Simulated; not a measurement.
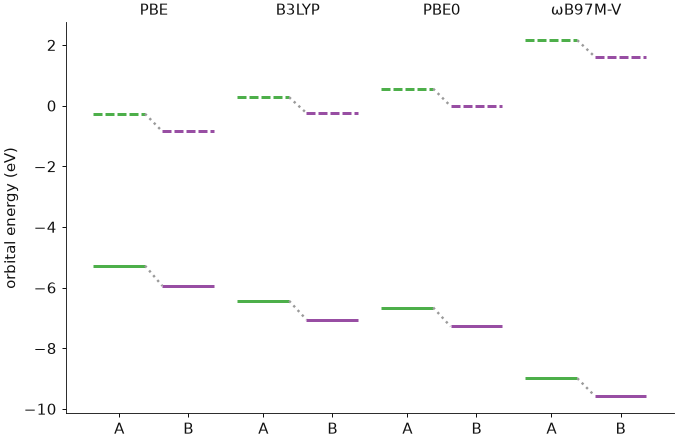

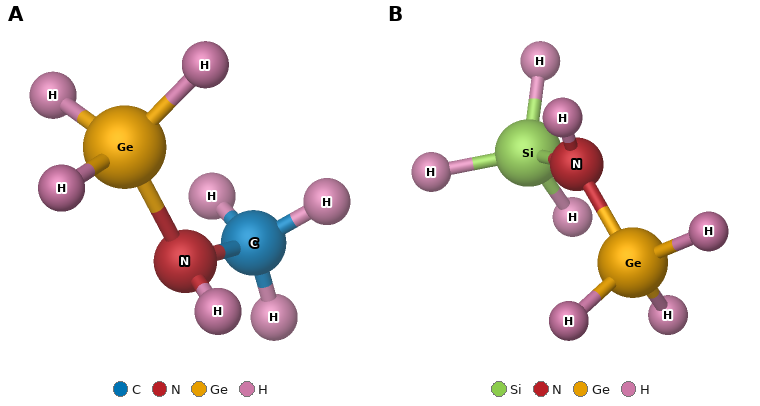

One change: A, CH₇GeN (SMILES C[NH][GeH3]), becomes B, GeSiNH₇ (SMILES [SiH3][NH][GeH3]). CH₃ on N is replaced by SiH₃. HOMO (solid) and LUMO (dashed) computed in def2-TZVPP at PBE0-D4/def2-TZVP geometries, both minima by their frequencies, gas phase. Empty levels above zero depend strongly on the basis.

Question: What does the change do to HOMO and LUMO?

Answer: PBE: the HOMO falls by 0.67 eV, the LUMO falls by 0.58 eV, and the separation goes from 5.01 to 5.10 eV. B3LYP: the HOMO falls by 0.62 eV, the LUMO falls by 0.52 eV, and the separation goes from 6.71 to 6.81 eV. PBE0: the HOMO falls by 0.62 eV, the LUMO falls by 0.57 eV, and the separation goes from 7.22 to 7.27 eV. ωB97M-V: the HOMO falls by 0.58 eV, the LUMO falls by 0.54 eV, and the separation goes from 11.15 to 11.19 eV.

Question: Do the functionals agree on the effect?

Answer: They agree on the direction for both levels; the HOMO shift lies between −0.67 and −0.58 eV and the LUMO shift between −0.58 and −0.52 eV, while the separations themselves differ by up to 6.1 eV between functionals.
